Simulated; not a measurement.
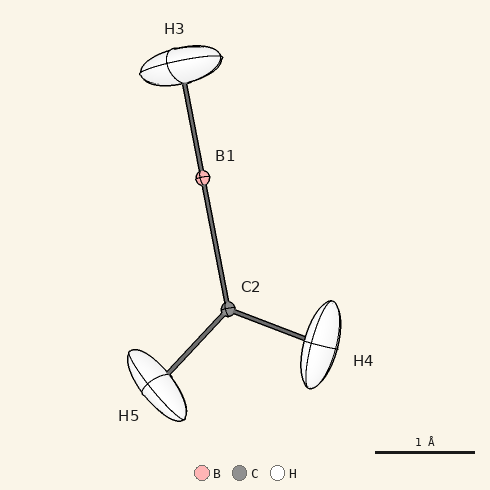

Displacement ellipsoids at the 50 % level, enlarged 1.5 times, from the internal vibrations of the free molecule (harmonic, no overall translation or rotation; no half-axis is drawn under 0.075 Å). Vibrations computed with RKS PBE0-D4/def2-TZVP. Temperature: 600 K.

List U_eq and the three principal root-mean-square amplitudes for each kind of atom.

```
  atom  U_eq (Å²)   rms amplitudes (Å)
    B1    0.00068  0.024, 0.024, 0.029
    C2    0.00073  0.022, 0.028, 0.030
    H3     0.0231  0.079, 0.167, 0.188
H4, H5     0.0189  0.072, 0.112, 0.198
```

The PBE0-D4/def2-TZVP vibrational analysis behind this (5 atoms in its input) needed 11 s on 2 threads of Intel Xeon 6975P-C. The host was shared, and the program was a development build.
